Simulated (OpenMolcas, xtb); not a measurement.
## SbH3O2 (SMILES [OH][SbH][OH]): methods side by side

The species is SbH3O2 (6 atoms), meant as a singlet with charge 0. SMILES: `[OH][SbH][OH]`. Geometry: a GFN2-xTB relaxation, a rough one for these elements and not checked as a minimum. This is one conformer, not always the lowest.

```xyz
6

O    -1.0661   -0.6607   -0.2072
Sb    0.5511    0.2626   -0.8598
O     1.4611   -0.1774    0.7827
H    -1.7077   -0.8355   -0.8920
H    -0.0349    1.7715   -0.2727
H     0.7965   -0.3606    1.4490
```

Each level gives the dipole moment (D). The values are calculated.

```tsv
level	kind	program	value (D)	CPU time
GFN2-xTB	semi-empirical	xtb	2.62	–
GFN0-xTB	semi-empirical	xtb	4.18	–
GFN1-xTB	semi-empirical	xtb	4.28	–
HF/def2-SVP (core potential)	Hartree–Fock	OpenMolcas	2.86	5 s
PBE/def2-SVP (core potential)	GGA	OpenMolcas	2.27	22 s
M06-2X/def2-SVP (core potential)	hybrid meta-GGA	OpenMolcas	2.58	24 s
PBE0/def2-SVP (core potential)	global hybrid	OpenMolcas	2.46	19 s
```

The values span 2.27 to 4.28 D. Times are those of the runs behind each value, whatever else they computed, on shared processors: orders of magnitude only.

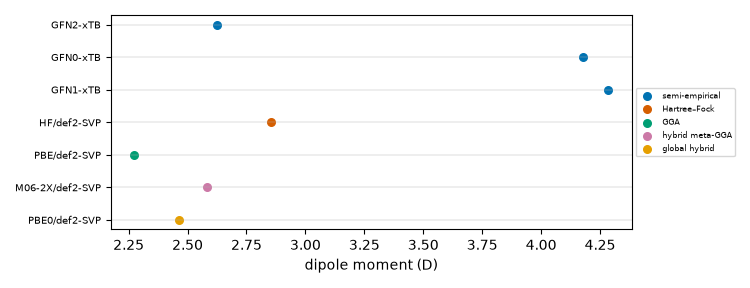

The values of the table, level by level.

Hardware for the timed runs behind this: one thread of Arm Neoverse V1. The hosts were shared with other jobs.
